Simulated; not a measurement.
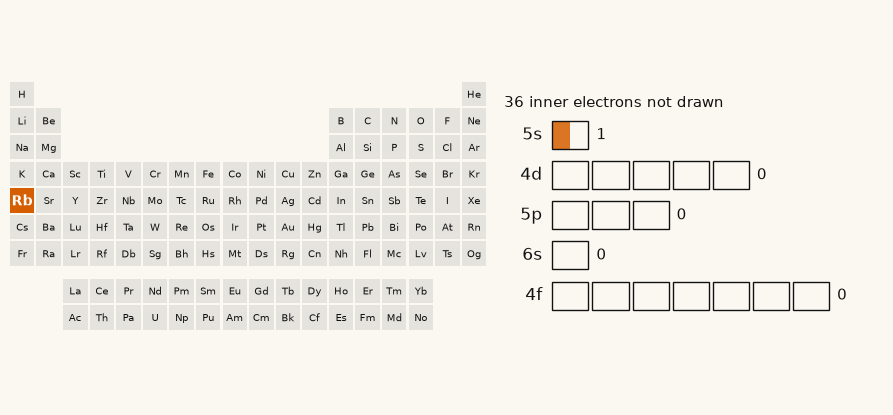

**Figure 1.** Left, the place of rubidium in the periodic table; right, the outer shells as the input fills them: a box for each of the 2l + 1 orbitals, shaded by the share of the shell that is filled, with the electron count at the right.

Atomic calculation, with input and output: Rb

System: the neutral rubidium atom in the configuration [Kr] 5s1 (high spin).
Method: scalar-relativistic Kohn-Sham, PBE, spin-polarised, spherical densities, finite nucleus (the in-house radial solver).

**The input**
```
Z 37
configuration [Kr] 5s1 4d0 5p0 6s0 4f0
relativity scalar-relativistic
functional pbe,pbe
spin polarised
nucleus finite rms 4.2036 fm
c 137.035999084
```

Energies in input and log are in hartree, lengths in bohr (the nuclear radius in fm).

**Output**
```
1s      1   1.0000        -552.46875905
2s      1   1.0000         -73.79792557
2p      1   3.0000         -65.42061223
3s      1   1.0000         -10.94899675
3p      1   3.0000          -8.26191230
3d      1   5.0000          -3.81849239
4s      1   1.0000          -1.17071196
4p      1   3.0000          -0.58609137
5s      1   1.0000          -0.08953726
4d      1   0.0000          -0.00411530
5p      1   0.0000          -0.03283324
6s      1   0.0000          -0.00550700
4f      1   0.0000           0.00026115
1s      2   1.0000        -552.46854871
2s      2   1.0000         -73.79776740
2p      2   3.0000         -65.42047226
3s      2   1.0000         -10.94870969
3p      2   3.0000          -8.26160423
3d      2   5.0000          -3.81813605
4s      2   1.0000          -1.16895493
4p      2   3.0000          -0.58282173
5s      2   0.0000          -0.05795152
4d      2   0.0000           0.00018452
5p      2   0.0000           0.00011205
6s      2   0.0000           0.00005718
4f      2   0.0000           0.00027126
Etot -2981.1740657963787
Ekin 3053.1489004634777
Encl -7184.601233296331
Eh 1250.9466884956412
Exc -100.66842145916644
err 7.390716595953018e-09
it 18
```

**Orbitals**

```csv
orbital,occupation,energy (eV),⟨r⟩ (bohr),outer maximum (bohr)
1s up,1,−15033.4,0.04029,0.0263
1s down,1,−15033.4,0.04029,0.0263
2s up,1,−2008.1,0.1778,0.150
2s down,1,−2008.1,0.1778,0.150
2p up,3,−1780.2,0.1551,0.120
2p down,3,−1780.2,0.1551,0.120
3s up,1,−297.937,0.5106,0.451
3s down,1,−297.930,0.5106,0.451
3p up,3,−224.818,0.5188,0.446
3p down,3,−224.810,0.5187,0.446
3d up,5,−103.906,0.5254,0.393
3d down,5,−103.897,0.5253,0.393
4s up,1,−31.857,1.456,1.26
4s down,1,−31.809,1.455,1.26
4p up,3,−15.948,1.731,1.43
4p down,3,−15.859,1.723,1.43
5s up,1,−2.436,5.171,4.38
5p up,0,−0.893,7.376,5.93
```

**Slater integrals of the outer shells (hartree)**

| integral | value |
| --- | --- |
| F0(5s,5s) | 0.1747 |
| F0(5s,4p) | 0.2235 |
| G1(5s,4p) | 0.0138 |
| F0(5s,4s) | 0.2262 |
| G0(5s,4s) | 0.0074 |
| F0(5s,3d) | 0.2354 |
| G2(5s,3d) | 0.0035 |
| F0(5s,5p) | 0.1411 |
| G1(5s,5p) | 0.0815 |
| F0(4p,4p) | 0.5226 |
| F2(4p,4p) | 0.2715 |
| F0(4p,4s) | 0.5644 |
| G1(4p,4s) | 0.3740 |
| F0(4p,3d) | 0.6853 |

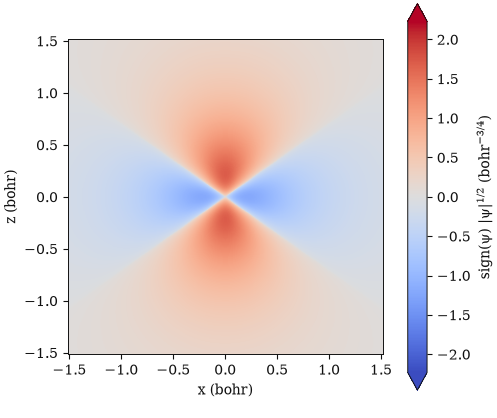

**Figure 2.** The 3d(z²) orbital of down spin. The radial function comes from the spherical calculation and is multiplied by a real spherical harmonic; the overall sign is chosen so that the largest lobe of P(r) is positive; at the scalar-relativistic level it is the large component. In the xz plane through the nucleus, the colour gives the signed square root of ψ. It has two nodal cones about z and no radial node. The maximum of P² lies at 0.393 bohr, ⟨r⟩ = 0.525 bohr, 90 % of the charge lies within 0.856 bohr, and the eigenvalue is −103.9 eV, with 5 electrons in the shell for this spin.

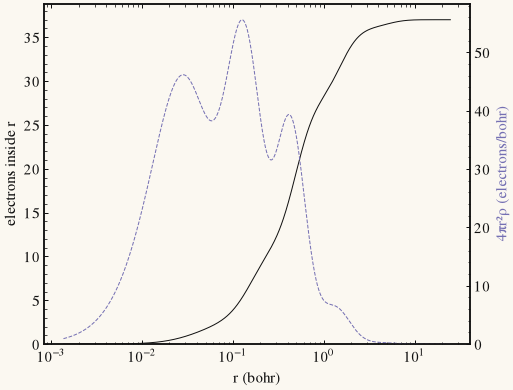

**Figure 3.** The number of electrons inside radius r (solid) and the radial density 4πr²ρ (dashed). The count levels off at 37 electrons. Half of them lie within 0.467 bohr, 90 % within 1.82 bohr and 99 % within 5.54 bohr. The radial density has minima at 0.0579 and 0.263 bohr, where the count stands at 2.1 and 11.0; these part the shells that the density resolves.

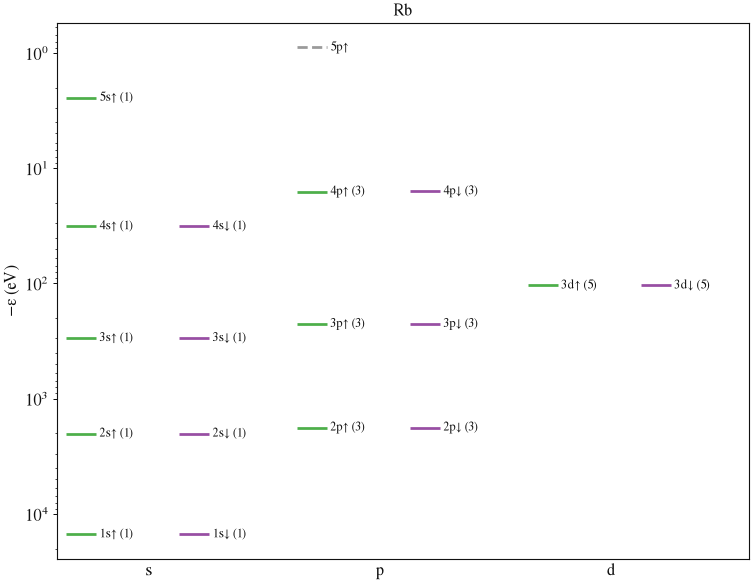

**Figure 4.** The occupied levels and a few empty ones, on a logarithmic scale of binding energy, are drawn by angular momentum (occupations in brackets, up spins at the left of each column and down spins at the right, empty levels dashed). The highest occupied level is 5s up at −2.44 eV. The highest 7 occupied levels, from the top down, are 5s up (−2.44 eV), 4p down (−15.9 eV), 4p up (−15.9 eV), 4s down (−31.8 eV), 4s up (−31.9 eV), 3d down (−103.9 eV), 3d up (−103.9 eV). The lowest empty level drawn is 5p up at −0.893 eV. The largest exchange splitting (down less up) among the shells drawn in both spins is that of 4p, 0.0890 eV.

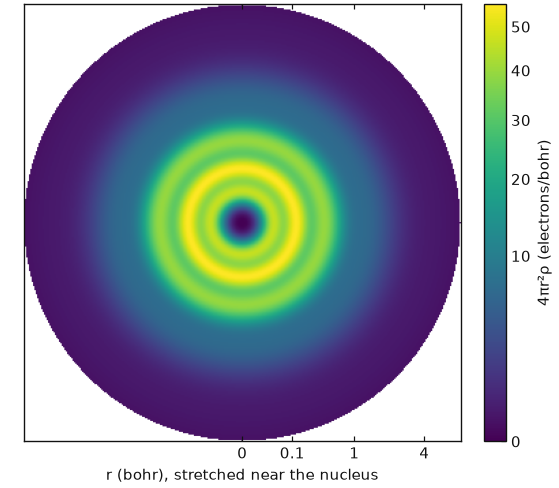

**Figure 5.** The radial density 4πr²ρ as a disc about the nucleus, with the radius drawn as r to the power 0.35. There are 3 maxima, at r = 0.0282, 0.126 and 0.411 bohr, parted by minima at 0.0579 and 0.263 bohr, inside which lie 2.1 and 11.0 electrons. The configuration has 5 principal shells, so not every shell has a maximum of its own.

**Key numbers**

- outcome: converged
- total energy: −2981.1741 hartree
- kinetic energy: 3053.1489 hartree
- electron–nucleus energy: −7184.6012 hartree
- Hartree energy: 1250.9467 hartree
- exchange–correlation energy: −100.668421 hartree
- radius at density 0.001 e/bohr³: 4.56 bohr
- SCF iterations: 18
- hardware: 1 CPU thread, shared host
- wall time: 14 s
